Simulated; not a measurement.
## What other settings do to the phonons of WSeS monolayer, Janus

Wanted: the effect of changed and faulty phonon settings on WSeS monolayer, Janus.

Main program and level: unnamed code; DFT PBEsol, scalar-relativistic, plane waves, PAW.

## (1) Starting point

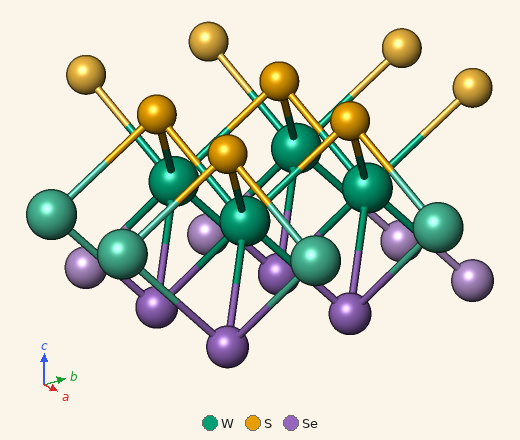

The cell as given, slightly off an axis (tungsten teal, sulfur orange, selenium purple). 2×2×1 cells are drawn. Some periodic images of atoms are drawn too.

The cell holds 3 atoms: 1 W, 1 S and 1 Se. Cell: a = 3.207 Å, b = 3.207 Å, c = 30.400 Å, α = 90.0°, β = 90.0°, γ = 120.0°. Vacuum lies along c.

Structure file:

```cif
data_structure
_symmetry_space_group_name_H-M 'P 1'
_symmetry_Int_Tables_number 1
_cell_length_a 3.2070
_cell_length_b 3.2070
_cell_length_c 30.4000
_cell_angle_alpha 90.000
_cell_angle_beta 90.000
_cell_angle_gamma 120.000
_cell_volume 270.77
loop_
_atom_site_label
_atom_site_type_symbol
_atom_site_fract_x
_atom_site_fract_y
_atom_site_fract_z
_atom_site_occupancy
W1 W 0.33333 0.66667 0.32975 1
S2 S 0.66667 0.33333 0.38019 1
Se3 Se 0.66667 0.33333 0.27362 1
```

## (2) Zone-centre response

The cell comes from relaxations at this level that are not shown. The zone centre comes first: it holds the modes that light can see, as far as symmetry allows. The response to a homogeneous field gives the Born charges and the dielectric tensor, and its change with displacement the Raman tensors.

input.yaml

```yaml
crystal:
  lattice:
    - [3.2069649375, 0.0, 0.0]
    - [-1.6034824687, 2.7773131049, 0.0]
    - [0.0, 0.0, 30.4]
  atoms:
    - { symbol: W, position: [0.3333333333, 0.6666666667, 0.3297467033] }
    - { symbol: S, position: [0.6666666667, 0.3333333333, 0.3801864955] }
    - { symbol: Se, position: [0.6666666667, 0.3333333333, 0.2736194327] }
  periodic: [true, true, false]
kpoints:
  mp_grid: { grid: [12, 12, 1] }
hamiltonian:
  xc: pbesol
scf:
  occupations: { method: fixed }
output:
  eigenvalues: true
phonons:
  method: dfpt
  dielectric: true
  raman: true
```

Command:

```console
> dft run input.yaml --threads 8 --pin off --max-ram 14336MiB --backend cpu --events-out ev --progress --plain --runs-dir out
```

Numbers of over 12 decimals in the logs are rounded to 6 here.

The log of the run:

```text
Warning: phonons.dielectric: true without phonons.rigid_motions: the static dielectric tensor ε⁰ will be withheld (ε∞, Z* and the rows of modes are given); for a crystal or a slab, whose only rigid motions are the translations, set phonons.rigid_motions: translations
Engine: dft, aarch64-unknown-linux-gnu
Pseudopotentials: kind: paw
Pseudopotential: W, paw, valence charge 14, recommended cutoff 420 eV (normal), W.paw
Pseudopotential: S, paw, valence charge 6, recommended cutoff 420 eV (normal), S.paw
Pseudopotential: Se, paw, valence charge 16, recommended cutoff 420 eV (normal), Se.paw
Functional definition: PBEsol
  exchange = pbesol_x
  correlation = pbesol_c
Crystal: 3 atoms, lattice volume = 270.765 Å³
Basis set: ecut = 420 eV, 5357 PW (Γ), exchange–correlation on 48×48×432 points (8 copies of the dense FFT grid, shifted against one another)
Bands: 22, of which v1, the nominal top of the filled ones, is band 18 counted from 1 (17 counted from 0)
Symmetry: 6 space group operations
k-points: 43 of 144 (irreducible under 2 space group operations, time reversal used)
Non-local potential: W, projectors of the file, l = 0: 3, l = 1: 2, l = 2: 2, l = 3: 1
Non-local potential: S, projectors of the file, l = 0: 2, l = 1: 2, l = 2: 2
Non-local potential: Se, projectors of the file, l = 0: 2, l = 1: 2, l = 2: 3, l = 3: 1
PAW form: soft (Blöchl's): semilocal exchange-correlation on the pseudo side does not see the compensation charge
PAW frozen core: W, regenerated for the run's functional, and the local potential with it (the file was generated under x = pbe(κ = 0.804, μ = 0.219515), c = pbe(β = 0.066725))
PAW frozen core: S, regenerated for the run's functional, and the local potential with it (the file was generated under x = pbe(κ = 0.804, μ = 0.219515), c = pbe(β = 0.066725))
PAW frozen core: Se, regenerated for the run's functional, and the local potential with it (the file was generated under x = pbe(κ = 0.804, μ = 0.219515), c = pbe(β = 0.066725))
PAW one-centre angular grid: W, 590 points (default); XC on 64 Gauss nodes
PAW one-centre angular grid: S, 110 points (default); XC on 64 Gauss nodes
PAW one-centre angular grid: Se, 590 points (default); XC on 64 Gauss nodes
Initial density: superposition of atomic densities (neutral atoms: chi_scale 0, normalization atom), corrected by the library's trained network
Initial wavefunctions: pseudopotential atomic-orbital guess
Functional: x = pbesol(κ = 0.804, μ = 0.123457), c = pbesol(β = 0.046)
SCF iter   1: F=—  HF=-16567.877029 eV  |F-HF|=—  |Δ(HF+E_count)|=         —  Δρ=3.85e-3  dr2=2.20e-1  ethr=1.77e-3  ⟨swp⟩=7.3  Hψ=5207  notcnv=0  defer=80
preconditioner: auto → Resta (q_TF=auto, 1.949 Å⁻¹)  ε∞=2.2  [insulator: Δε(μ)=1.842 eV  Ē_g=8.576 eV  n_scr=18 (ndim 8)  ℏωp=9.6 eV  f_vac=0.768  ε∞_Penn≈2.2  vacuum switching on, ρ_ref=5.3e-3 e/Å³]
SCF iter   2: F=—  HF=-16567.904131 eV  |F-HF|=—  |Δ(HF+E_count)|=   2.71e-2  Δρ=3.95e-3  dr2=4.56e-1  ethr=6.12e-4  ⟨swp⟩=4.2  Hψ=2063  notcnv=0  defer=82
SCF iter   3: F=—  HF=-16567.860918 eV  |F-HF|=—  |Δ(HF+E_count)|=   4.32e-2  Δρ=1.60e-3  dr2=2.21e-2  ethr=6.12e-4  ⟨swp⟩=3.2  Hψ=1230  notcnv=0  defer=85
SCF iter   4: F=—  HF=-16567.861642 eV  |F-HF|=—  |Δ(HF+E_count)|=   7.24e-4  Δρ=8.40e-4  dr2=1.69e-3  ethr=6.15e-5  ⟨swp⟩=3.2  Hψ=1725  notcnv=0  defer=85
SCF iter   5: F=—  HF=-16567.862692 eV  |F-HF|=—  |Δ(HF+E_count)|=   1.05e-3  Δρ=2.02e-4  dr2=1.10e-4  ethr=4.70e-6  ⟨swp⟩=3.0  Hψ=2042  notcnv=0  defer=86
SCF iter   6: F=—  HF=-16567.862704 eV  |F-HF|=—  |Δ(HF+E_count)|=   1.21e-5  Δρ=7.69e-5  dr2=1.56e-5  ethr=3.07e-7  ⟨swp⟩=3.5  Hψ=2136  notcnv=0  defer=86
SCF iter   7: F=—  HF=-16567.862714 eV  |F-HF|=—  |Δ(HF+E_count)|=   1.02e-5  Δρ=1.88e-5  dr2=1.97e-6  ethr=4.33e-8  ⟨swp⟩=3.4  Hψ=1746  notcnv=0  defer=86
SCF iter   8: F=—  HF=-16567.862706 eV  |F-HF|=—  |Δ(HF+E_count)|=   7.73e-6  Δρ=4.54e-6  dr2=1.05e-7  ethr=5.46e-9  ⟨swp⟩=3.0  Hψ=1886  notcnv=0  defer=84
SCF iter   9: F=—  HF=-16567.862706 eV  |F-HF|=—  |Δ(HF+E_count)|=   1.78e-7  Δρ=2.24e-6  dr2=1.68e-8  ethr=2.92e-10  ⟨swp⟩=3.3  Hψ=2101  notcnv=0  defer=84
SCF iter  10: F=—  HF=-16567.862706 eV  |F-HF|=—  |Δ(HF+E_count)|=   2.23e-8  Δρ=3.06e-7  dr2=4.16e-10  ethr=4.68e-11  ⟨swp⟩=3.2  Hψ=2101  notcnv=0  defer=82
SCF iter  11: F=-16567.862706 eV  HF=-16567.862706 eV  |F-HF|=2.91e-10  |Δ(HF+E_count)|=   1.30e-9  Δρ=1.09e-7  dr2=7.10e-11  ethr=1.00e-12  ⟨swp⟩=21.4  Hψ=9985  notcnv=0
SCF 1 converged in 11 iterations: F = -16567.862706 eV  dr2 = 7.10e-11
  greatest PAW one-centre occupation: 1.000 electrons in one spin orbital (limit 2), on the Se atom at site 2 (counted from 0), in its partial waves of l = 2
DFPT response loops at Γ: preconditioner auto → none (the input reference at scf.mixing.eps_inf says where Resta's filter doesn't serve); β = 0.50; Broyden in place of MSR1
── the response to a field inside a basis, on 18×18×2 k-points: an SCF that follows is theirs, and a resumed run solves both again ──
Bands: 19, of which v1, the nominal top of the filled ones, is band 18 counted from 1 (17 counted from 0)
k-points: 171
Initial density: handed on by an earlier stage of this run
Initial wavefunctions: pseudopotential atomic-orbital guess (no wavefunctions were taken with the density)
Eigensolver: Dense (171 Hₖ)
SCF iter   1: F=—  HF=-16567.852986 eV  |F-HF|=—  |Δ(HF+E_count)|=         —  Δρ=8.98e-5  dr2=4.88e-6  ethr=1.00e-1
preconditioner: auto → Resta (q_TF=auto, 1.949 Å⁻¹)  ε∞=2.6  [insulator: Δε(μ)=1.846 eV  Ē_g=7.625 eV  n_scr=18 (ndim 8)  ℏωp=9.6 eV  f_vac=0.769  ε∞_Penn≈2.6  vacuum switching on, ρ_ref=4.2e-3 e/Å³]
SCF iter   2: F=—  HF=-16567.852988 eV  |F-HF|=—  |Δ(HF+E_count)|=   2.27e-6  Δρ=4.65e-5  dr2=1.36e-6  ethr=1.36e-8
SCF iter   3: F=—  HF=-16567.852989 eV  |F-HF|=—  |Δ(HF+E_count)|=   1.06e-6  Δρ=7.96e-6  dr2=6.44e-7  ethr=3.79e-9
SCF iter   4: F=—  HF=-16567.852989 eV  |F-HF|=—  |Δ(HF+E_count)|=   5.83e-8  Δρ=3.07e-6  dr2=1.61e-7  ethr=1.79e-9
SCF iter   5: F=—  HF=-16567.852989 eV  |F-HF|=—  |Δ(HF+E_count)|=   9.23e-9  Δρ=1.35e-6  dr2=1.02e-8  ethr=4.48e-10
SCF iter   6: F=—  HF=-16567.852989 eV  |F-HF|=—  |Δ(HF+E_count)|=  3.86e-10  Δρ=5.31e-7  dr2=5.72e-10  ethr=2.82e-11
SCF iter   7: F=-16567.852989 eV  HF=-16567.852989 eV  |F-HF|=1.24e-10  |Δ(HF+E_count)|=  7.53e-10  Δρ=1.31e-7  dr2=4.37e-11  ethr=1.59e-12
SCF 1 converged in 7 iterations: F = -16567.852989 eV  dr2 = 4.37e-11
DFPT response loops at Γ: mixed as the last ones told, above
DFPT response loops at Γ: mixed as the last ones told, above
SCF converged after 11 iterations
Free energy (F): -16567.862706 eV
Harris-Foulkes:  -16567.862706 eV  (|F-HF|=2.91e-10)
Internal energy: -16567.862706 eV  (E = F + TS)
E sigma→0 (E₀):  -16567.862706 eV
Fermi energy:    -5.462496 eV
--- Per-component energies (eV) ---
  E_band       = -1144.108362
  E_kinetic    = 678.532430
  E_local      = -83683.253085  (includes V_loc(G=0)·N_el)
  E_nonlocal   = -560.512449
  E_hartree    = 41380.756593
  E_xc         = -465.830802
  E_vxc        = -425.576063  (∫ρ·V_xc dr)
  E_paw        = -10888.317078  (= ΣΔE_a)
  E_vpaw       = 85.188487  (= ΣTr[D̂ρ^β])
  E_aug_tail   = -0.000665  (compensation charges beyond the density's cutoff)
  E_ewald      = 36969.470157
  E_core_change = 1.292192  (= ΣΔE_core)
  E_smearing   = -0.000000  (= −TS)
  E_closure    = 0.000000  (closes the sum)
  Σ components = -16567.862706   (vs F -16567.862706, Δ=0.00e0)
--- Band table (eV; the first three rows and the last of 43) ---
  k-point 0: bands = [... 14 lower, -7.7593, -6.6845, -6.6845, -5.6004, -2.4203, -2.4203, -2.1487, -2.1487]
  k-point 1: bands = [... 14 lower, -7.9164, -6.8435, -6.7032, -5.6342, -2.6201, -2.5380, -2.3498, -2.1473]
  k-point 2: bands = [... 14 lower, -7.9040, -7.1193, -6.8643, -5.8524, -3.2179, -2.6073, -2.6035, -1.7216]
  k-point 42: bands = [... 14 lower, -8.9892, -8.7397, -7.3686, -5.9866, -3.1989, -2.2956, -2.1284, -0.4944]
--- Phonons (Γ-DFPT): 6 representative perturbations + reference, on 43 of 144 k-points (Σ response iterations 35) ---
  k mesh reduced under 2 symmetry operations, with k and −k counted as one. Each operation leaves every solved perturbation unchanged. A smaller set is not considered because the run solves the response to a homogeneous field
  ASR residual: 2.968e-4 → 0.000e0 eV/Å²; symmetrization residual: 1.851e-5 eV/Å²
  ASR residual per site (eV/Å²): 2.97e-4 5.76e-5 1.31e-5
  Γ frequencies (cm⁻¹): 0.00 0.00 0.00 202.57 202.57 280.62 331.02 331.02 418.85
  ε∞ (high-frequency dielectric tensor):
        3.771493     0.000000     0.000000
        0.000000     3.771493    -0.000000
        0.000000    -0.000000     1.175646
  α∞ (the layer's polarisability for a field applied outside it; Å, Gaussian; ε∞ is over the cell's 30.400 Å):
        6.704672     0.000000     0.000000
        0.000000     6.704672    -0.000000
        0.000000    -0.000000     0.424915
  ε⁰ (static dielectric tensor): not given — the deck does not say what the cell's rigid motions are, and on a molecule in a box or a wire the rigid rotations would enter the sum over the modes at Γ. For a crystal or a slab, whose only rigid motions are the translations, set phonons.rigid_motions: translations.
  Born effective charges Z* (e; rows j = field, columns β = displacement):
    site 0:
        -0.99206   -0.00000   -0.00000
        -0.00000   -0.99206    0.00000
        -0.00000    0.00000   -0.07090
    site 1:
         0.23542    0.00000   -0.00000
        -0.00000    0.23542    0.00000
         0.00000    0.00000    0.02872
    site 2:
         0.75663    0.00000    0.00000
         0.00000    0.75663   -0.00000
         0.00000   -0.00000    0.04217
  Z* charge neutrality: 1.021e-3 e pre-enforcement
  solved inside a basis spanned on kpoints, on 18×18×2 k-points transformed towards the longest dipole: ε∞ is read to err by 1.0e-2, Z* by 1.7e-2 e (field_mesh: kpoints solves on kpoints); Z* is corrected for what the basis lacks
  Raman tensors (in the event stream and the table raman_tensors.tsv): an entry may err by 1.4e-1 Å², one of the second-order susceptibility by 2.9e-2 pm/V (basis, points and sum rule); their sum over the sites missed zero by 1.481e-4 Å² ahead of its enforcement
  optical modes at Γ without the LO–TO term, one row a degenerate level:
      ω (cm⁻¹)  modes    IR ((D/Å)²/amu)  static Raman (Å⁴/amu)  depolarisation
        202.57      2             0.3423                12.9072           0.750
        280.62      1             0.0006               146.6311           0.112
        331.02      2             0.3190               160.0576           0.750
        418.85      1             0.0011                 0.1114           0.238
```

The job ended after 8.1 min (8 threads of Arm Neoverse V1, shared host; peak memory 3.8 GiB).

In the SCF lines HF is the Harris–Foulkes energy and dr2 the Hartree energy of the density residual, in eV; the loop may stop once dr2 is under the threshold and the program's other checks hold. Hψ counts applications of the Hamiltonian.

Numbers from this step:

```
gap on the k-mesh                                       : 1.826 eV
sum-rule residual before enforcement                    : 2.97e-4 eV/Å²
miss of the charge sum rule                             : 0.001021 e
estimated error of the dielectric tensor                : 0.01007
estimated error of the Born charges                     : 0.01707 e
point group                                             : 3m
area per atom                                           : 2.969 Å²
highest optical mode at the zone centre (no LO-TO term) : 418.9 cm⁻¹
lowest optical zone-centre mode                         : 202.6 cm⁻¹
largest Born charge (third of the trace)                : -0.6850 e
```

Without the LO-TO term. Patterns of degenerate modes are one choice out of their space. The modes at Γ (shares of kinetic energy by element, %):

| mode | frequency (cm⁻¹) | symmetry | W % | S % | Se % |
| --- | --- | --- | --- | --- | --- |
| 1 | 0.0 | acoustic | 62 | 11 | 27 |
| 2 | 0.0 | acoustic | 62 | 11 | 27 |
| 3 | 0.0 | acoustic | 62 | 11 | 27 |
| 4 | 202.6 | E | 16 | 13 | 71 |
| 5 | 202.6 | E | 16 | 13 | 71 |
| 6 | 280.6 | A1 | 21 | 6 | 73 |
| 7 | 331.0 | E | 22 | 76 | 2 |
| 8 | 331.0 | E | 22 | 76 | 2 |
| 9 | 418.9 | A1 | 17 | 83 | 0 |

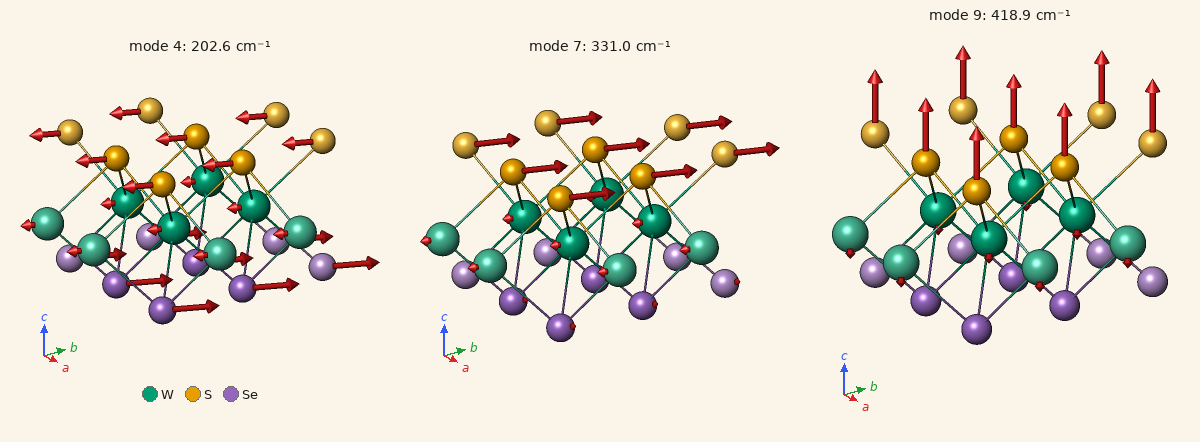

Displacement patterns of modes 4, 7 and 9 at Γ; arrows are exaggerated. 2×2×1 cells are drawn. Some periodic images of atoms are drawn too.

Before it was imposed, the acoustic sum rule was missed by 3.0e-4 eV/Å² and the charge sum rule by 0.0010 e. Small misses are needed for a sound result but don't prove that mesh and cutoff are converged. The lowest optical mode is real, 203 cm⁻¹.

## (3) Response at finite wavevector

Stability and thermal properties need the whole zone. Linear response on a 6×6×1 q mesh gives force constants as far as a supercell of that size would, and the tensors from the zone-centre run are typed in so that the long-range dipole term is interpolated apart.

input.yaml, the sections that differ from step 2:

```yaml
phonons:
  method: dfpt
  qmesh: [6, 6, 1]
  temperatures: { t_max: 1000, t_step: 50 }
  qpath:
    path:
      - [0.0, 0.0, 0.0]
      - [0.5, 0.0, 0.0]
      - [0.33333333, 0.33333333, 0.0]
      - [0.0, 0.0, 0.0]
    npoints: 10
  isolated: true
  non_analytic_term:
    high_frequency_dielectric_tensor: [[3.7715, 0.0, 0.0], [0.0, 3.7715, 0.0], [0.0, 0.0, 1.1756]]
    born_effective_charges:
      - { species: W, tensor: [[-0.9921, 0.0, 0.0], [0.0, -0.9921, 0.0], [0.0, 0.0, -0.0709]] }
      - { species: S, tensor: [[0.2354, 0.0, 0.0], [0.0, 0.2354, 0.0], [0.0, 0.0, 0.0287]] }
      - { species: Se, tensor: [[0.7566, 0.0, 0.0], [0.0, 0.7566, 0.0], [0.0, 0.0, 0.0422]] }
    source: "zone-centre run at this cell"
# crystal, kpoints, hamiltonian, scf, output: as in step 2
```

The log of the run:

```text
Warning: phonons: the dynamical matrix that this run interpolates holds no multipole term above the dipole-dipole one, and a site of this crystal is no centre of inversion, so its interpolated transverse optical and acoustic branches and sound speeds can stay off near Gamma, and the density of states and the thermodynamics with them. What a run solves at a wave vector of phonons.qpoints, Gamma apart, where the deck admits one, is free of this, and under fd what a larger phonons.supercell samples
[...]
Crystal: 3 atoms, lattice volume = 270.765 Å³
Basis set: ecut = 420 eV, 5357 PW (Γ), exchange–correlation on 48×48×432 points (8 copies of the dense FFT grid, shifted against one another)
Bands: 22, of which v1, the nominal top of the filled ones, is band 18 counted from 1 (17 counted from 0)
Symmetry: 6 space group operations
k-points: 19 of 144 (time reversal used)
[...]
SCF iter   1: F=—  HF=-16567.876929 eV  |F-HF|=—  |Δ(HF+E_count)|=         —  Δρ=3.85e-3  dr2=2.21e-1  ethr=1.77e-3  ⟨swp⟩=7.2  Hψ=2282  notcnv=0  defer=35
[...]
SCF iter  13: F=-16567.862706 eV  HF=-16567.862706 eV  |F-HF|=7.28e-12  |Δ(HF+E_count)|=  6.91e-11  Δρ=2.45e-8  dr2=6.45e-12  ethr=1.00e-12  ⟨swp⟩=8.7  Hψ=2174  notcnv=0
SCF 1 converged in 13 iterations: F = -16567.862706 eV  dr2 = 6.45e-12
[...]
NSCF: frozen V_eff on 19 k-points
[...]
DFPT response loops at q = (0, 0, 0) (fractional): preconditioner auto → none (the input reference at scf.mixing.eps_inf says where Resta's filter doesn't serve); β = 0.50; Broyden in place of MSR1
[...]
SCF converged after 13 iterations
Free energy (F): -16567.862706 eV
[...]
Internal energy: -16567.862706 eV  (E = F + TS)
E sigma→0 (E₀):  -16567.862706 eV
Fermi energy:    -5.462489 eV
[...]
--- Band table (eV; the first three rows and the last of 19) ---
  k-point 0: bands = [... 14 lower, -7.7592, -6.6845, -6.6845, -5.6004, -2.4203, -2.4203, -2.1487, -2.1487]
  k-point 1: bands = [... 14 lower, -7.9164, -6.8435, -6.7032, -5.6342, -2.6201, -2.5380, -2.3498, -2.1473]
  k-point 2: bands = [... 14 lower, -7.9040, -7.1193, -6.8643, -5.8524, -3.2179, -2.6073, -2.6035, -1.7216]
  k-point 18: bands = [... 14 lower, -9.2675, -8.7818, -7.8099, -5.4625, -3.6314, -2.3716, -1.5501, 0.0003]
--- Phonons (Γ-DFPT): 6 representative perturbations + reference (Σ response iterations 30) ---
  ASR residual: 8.208e-5 → 0.000e0 eV/Å²; symmetrization residual: 1.697e-5 eV/Å²
  ASR residual per site (eV/Å²): 8.21e-5 2.87e-5 2.85e-5
  Γ frequencies (cm⁻¹): 0.00 0.00 0.00 202.57 202.57 280.62 331.02 331.02 418.85
--- Phonons (arbitrary-q DFPT): 7 irreducible q on the 6×6×1 mesh ---
  q = [0.0000, 0.0000, 0.0000] (star 1, of the zone-centre solve; hermiticity 1.09e-6, symmetrization 2.73e-11): 0.00 0.00 0.00 202.57 202.57 280.62 331.02 331.02 418.85
  q = [0.0000, 0.1667, 0.0000] (star 6, 9 solved perturbations on 78 of 144 k-point pairs; hermiticity 4.36e-7, symmetrization 6.19e-10): 35.56 61.14 93.44 207.84 218.70 272.54 330.58 337.67 403.37
[...]
q = [0.1667, 0.1667, 0.0000] (star 6, 6 solved perturbations in 666 linear systems a pass and spin channel, the states on 144 of 144 k-point pairs; hermiticity 2.87e-7, symmetrization 7.80e-11): 80.09 103.72 129.27 218.14 229.00 262.32 331.23 344.72 383.95
[...]
sum rule: each row above includes the acoustic sum rule's correction from the zone centre's row sums; it moved no ω² by more than (0.49 cm⁻¹)²
  mesh force constants: q→R imaginary residual 8.36e-19; ASR residual 8.208e-5 → 0.000e0 eV/Å²; symmetrization residual 2.487e-14 eV/Å²
  interpolated dispersion: 31 rows × 9 modes
  density of states and harmonic sums: on the 24×24×1 q-mesh, interpolated from the force constants of a 6×6×1 supercell (with the dipole–dipole term of supplied tensors)
  largest difference from the sums on the solved wave vectors: F 2.79e-2 eV, S 3.47e-5 and C_V 6.73e-6 eV/K
  zero-point energy: 0.129960 eV/cell   skipped modes (ω ≤ 0): 3   left out of the sums: 5.79e-4 of the cell's modes: C_V's classical limit lies that fraction below 3 k_B per atom; for a crystal, a wire or a layer, F and S can be off by more, and a phonons.interpolated_qmesh denser along its periods is the remedy for the sampling
```

The job ended after 8.4 min (8 threads; peak memory 2.4 GiB; 65 min of CPU time).

Numbers from this step:

* sum-rule residual before enforcement: 8.21e-5 eV/Å²
* lowest frequency on the path: 0 cm⁻¹
* highest frequency on the path or at a solved wavevector: 418.9 cm⁻¹
* mean frequency: 233 cm⁻¹
* lowest mode on the q mesh (acoustic modes at Γ apart): 35.56 cm⁻¹
* zero-point energy per atom: 43.32 meV
* heat capacity at 300 K: 22.15 J/(mol atoms K)
* vibrational entropy at 300 K: 27.08 J/(mol atoms K)
* edges of the widest gap between branches, on path and mesh: 280.6, 327.6 cm⁻¹

Frequencies (cm⁻¹) solved at each irreducible wavevector; negative means imaginary. Frequencies by wavevector, by row:

| q in reciprocal lattice units | star | mode 1 | mode 2 | mode 3 | mode 4 | mode 5 | mode 6 | mode 7 | mode 8 | mode 9 |
| --- | --- | --- | --- | --- | --- | --- | --- | --- | --- | --- |
| 0 0 0 | 1 | 0 | 0 | 0 | 202.6 | 202.6 | 280.6 | 331 | 331 | 418.9 |
| 0 0.1667 0 | 6 | 35.6 | 61.1 | 93.4 | 207.8 | 218.7 | 272.5 | 330.6 | 337.7 | 403.4 |
| 0 0.3333 0 | 6 | 97.8 | 100.3 | 143.8 | 216 | 233.4 | 260.4 | 328.4 | 349.5 | 379.6 |
| 0 -0.5 0 | 3 | 111.1 | 129.9 | 150.6 | 219.4 | 236.3 | 254.8 | 327.6 | 356.3 | 371.7 |
| 0.1667 0.1667 0 | 6 | 80.1 | 103.7 | 129.3 | 218.1 | 229 | 262.3 | 331.2 | 344.7 | 383.9 |
| 0.1667 0.3333 0 | 12 | 120.7 | 126.9 | 144.2 | 228 | 235.9 | 250.4 | 334 | 352.5 | 367.4 |
| 0.3333 0.3333 0 | 2 | 120.7 | 133.2 | 157.5 | 232.4 | 239.2 | 243.8 | 345.1 | 348.4 | 358.1 |

Symmetry leaves 7 wavevectors to solve. The lowest mode among them, the acoustic zeros apart, lies at q = (0, 0.167, 0) and is real, 35.6 cm⁻¹.

[end of part 1 of 2]

[Logs are printed without paths, hosts, clocks, repeated set-up lines and the standing remarks that a program may print on its own settings, such as how far it seeks lower states.]

[Hosts, paths, dates, database ids (printed as entryN), source tags and the programs' standing remarks are cut or masked in the printed files.]
